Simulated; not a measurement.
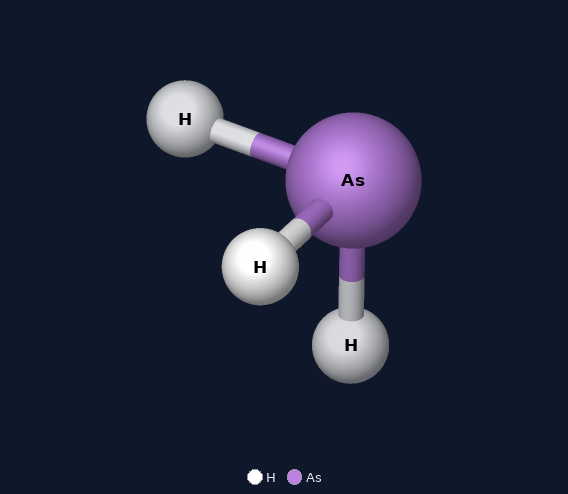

The picture shows a molecular structure as a ball-and-stick model.

The computed structure is the end point of a PBE0-D4/def2-TZVP optimisation.

Description:

It has 4 atoms: 1 arsenic and 3 hydrogen (AsH3). The point group is C3v. Coordination: 1 As trigonal pyramidal.

The PBE0-D4/def2-TZVP relaxation behind this (4 atoms in its input) took 1.9 s of wall time on 4 threads of Arm Neoverse V2. The host was shared, and the program was a development build.
